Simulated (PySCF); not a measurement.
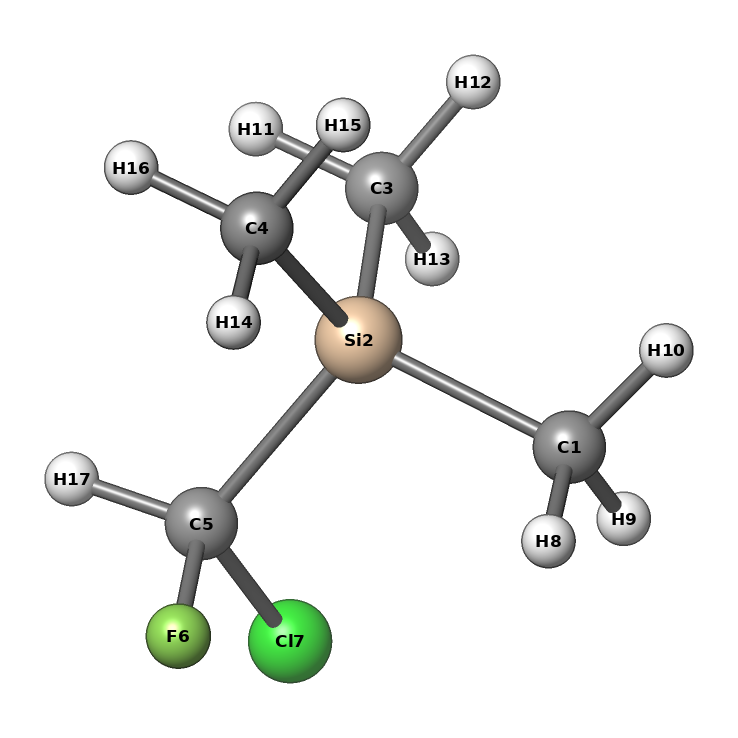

The computed structure is the end point of a PBE0-D3(BJ)/def2-SVP optimisation. No frequency run is at hand to confirm it as a minimum.

Give the bond lengths.

```
  bond  length (Å)   order
C1–Si2       1.871  single
 C1–H8       1.101  single
 C1–H9       1.100  single
C1–H10       1.101  single
Si2–C3       1.874  single
Si2–C4       1.877  single
Si2–C5       1.922  single
C3–H11       1.101  single
C3–H12       1.102  single
C3–H13       1.100  single
C4–H14       1.101  single
C4–H15       1.102  single
C4–H16       1.101  single
 C5–F6       1.365  single
C5–Cl7       1.798  single
C5–H17       1.102  single
```

The PBE0-D3(BJ)/def2-SVP geometry optimisation behind this (17 atoms in its input) took 2.1 min of wall time on one thread (processor not recorded).
